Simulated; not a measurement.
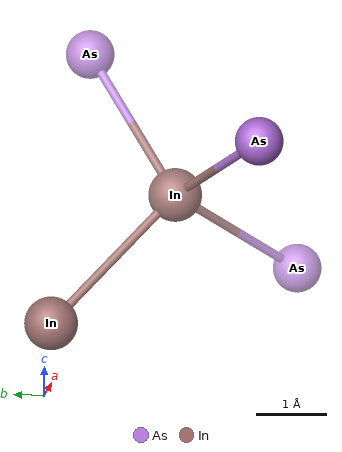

A defect cell of composition As32In32, before the relaxation. Style: ball-and-stick. Shown: the atoms within 4.2 Å of the atom that moves most (axes of the cell of the calculation (origin shifted)), from a free direction.

The atoms of the start lie slightly off their symmetric places, so part of the fall in energy undoes that.

Theory: DFT, PBEsol, PAW, plane waves.

Set-up: plane-wave cutoff 420 eV; k-point mesh 1 × 1 × 1; mesh shifted by (0.25, 0.25, 0.25); no spin polarisation; atoms relaxed in a fixed cell; force threshold 0.03 eV/Å; at most 80 steps.

```xyz
64
Lattice="12.1747 0.0000 0.0000 0.0000 12.1747 0.0000 0.0000 0.0000 12.1747" Properties=species:S:1:pos:R:3 pbc="T T T"
As   12.1594   12.1470   12.1324
As    1.5591    1.5351    1.5231
As    1.5075    1.5063    7.5878
As    1.5245    7.6212    1.5078
As    1.5161    7.5962    7.6383
As    7.5762    1.5030    1.5290
As    7.5782    1.5251    7.5761
As    7.6087    7.5858    1.5051
As    4.5860    4.5691    1.4972
As    4.5762    4.5231    7.5906
As    4.5371   10.6489    1.5465
As    4.5704   10.6719    7.6212
As   10.6168    4.5636    1.5212
As   10.6156    4.5565    7.5892
As   10.6674   10.6721    1.5399
As   10.6780   10.6726    7.5935
As    4.5697    1.5543    4.5592
As    4.5699    1.4899   10.6285
As    4.5753    7.5590    4.5942
As    4.6112    7.6156   10.6670
As   10.6476    1.5080    4.5801
As   10.6511    1.5211   10.6408
As   10.6706    7.6122    4.6039
As   10.6422    7.5977   10.6542
As    1.5182    4.5868    4.5606
As    1.5197    4.5862   10.6681
As    1.5521   10.6558    4.5613
As    1.5185   10.6912   10.6229
As    7.6284    4.5852    4.5570
As    7.6078    4.5512   10.6166
As    7.6222   10.6297    4.5740
As    7.6143   10.6134   10.6650
In    0.0001   12.1595    6.0800
In   12.1688    6.0391   12.1658
In   12.1456    6.0728    6.0844
In    6.1069    0.0272    0.0031
In    6.0970   12.1497    6.1278
In    6.0644    6.0770   12.1481
In    6.0826    6.0683    6.0953
In    7.5963    7.6011    7.6213
In    3.0462    3.0378    0.0202
In    3.0147    3.0099    6.1263
In    3.0555    9.1518    0.0320
In    3.0611    9.1311    6.1198
In    9.1491    3.0279   12.1662
In    9.1450    3.0541    6.0868
In    9.1290    9.1475   12.1720
In    9.1321    9.1092    6.0679
In    3.0860   12.1630    3.0448
In    3.0397   12.1545    9.1136
In    3.0515    6.1000    3.0459
In    3.0250    6.1114    9.1221
In    9.1250   12.1618    3.0440
In    9.0971   12.1398    9.1166
In    9.1598    6.1019    3.0402
In    9.1415    6.0697    9.1399
In    0.0150    3.0525    3.0397
In    0.0129    3.0534    9.1086
In    0.0054    9.1356    3.0566
In   12.1530    9.1476    9.1476
In    6.0597    3.0578    3.0387
In    6.0525    3.0204    9.1508
In    6.0699    9.1368    3.0171
In    6.0908    9.1353    9.1551
```

### Predict the outcome.

The energy falls by 0.630 eV per cell of the calculation in 6 geometry steps. Largest force component: 0.66 eV/Å at the start, 0.019 eV/Å at the end. In56 moves most: 0.28 Å roughly along [1 0 1]. Largest moves by element: In 0.28 Å, As 0.25 Å. The lattice vectors keep their values. Near-neighbour distances that change, for instance: In40–In56 2.653 → 2.957 Å, As24–In56 2.623 → 2.579 Å, As30–In56 2.615 → 2.647 Å, As14–In56 2.621 → 2.633 Å. Bond angles that change, for instance: As30–In56–In40 108.5° → 99.7°, As14–In56–In40 108.8° → 101.6°, As14–In56–As24 110.9° → 118.1°. Cost: 11 s on 1 × NVIDIA GB200 with 8 threads of Arm Neoverse-V2, peak memory 2.1 GiB.

Step by step:

```
step  E − E(0), meV/atom  largest force component, eV/Å
   0                0.00                         0.6592
   1               -4.32                         0.5035
   2               -8.58                         0.0812
   3               -9.21                         0.1649
   4               -9.58                         0.0843
   5               -9.80                         0.0550
   6               -9.85                         0.0186
```

The end point in the same view:

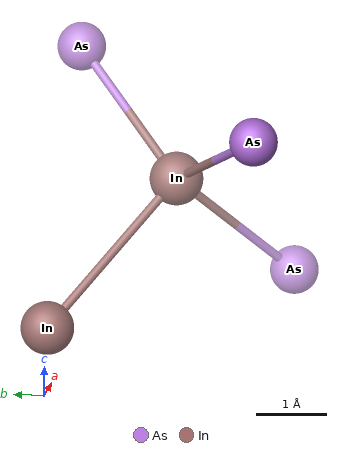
